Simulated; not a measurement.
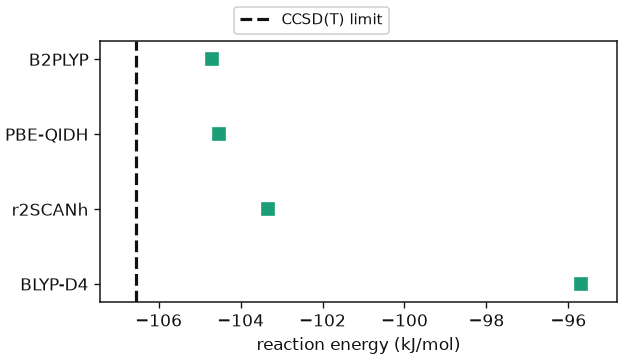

Electronic reaction energy of C₂H₁₀GaN (C[NH+](C)[GaH3-]) → C₂H₁₀GaN ([CH3][GaH-]([CH3])[NH3+]) (SMILES in brackets) at several levels (functionals in def2-TZVPP unless a basis is named), isolated molecules at PBE0-D4 triple-zeta geometries, minima by their frequencies, no zero-point or thermal terms. The line is frozen-core CCSD(T) at the basis limit (MP2 extrapolated from triple and quadruple zeta, plus CCSD(T) less MP2 in a smaller set). B2PLYP and PBE-QIDH hold a correlation term that converges slowly with the basis, so part of the distance to the limit is basis error. No dispersion term is added to B2PLYP, PBE-QIDH and r2SCANh.

Q: Which level comes closest to the line (CCSD(T) limit), and which misses most?

A: Closest B2PLYP (−104.7 kJ/mol), against −106.6 kJ/mol; farthest BLYP-D4 (−95.7 kJ/mol).

Q: Give the values.

A:
```csv
level,kJ/mol,less CCSD(T) limit
B2PLYP,−104.7,1.9
PBE-QIDH,−104.5,2.0
r2SCANh,−103.3,3.2
BLYP-D4,−95.7,10.9
CCSD(T) limit,−106.6,0.0
```

Caveats: no scalar relativity up to krypton; outer-core shells are correlated without core-valence functions, which makes the correlated values less sure.
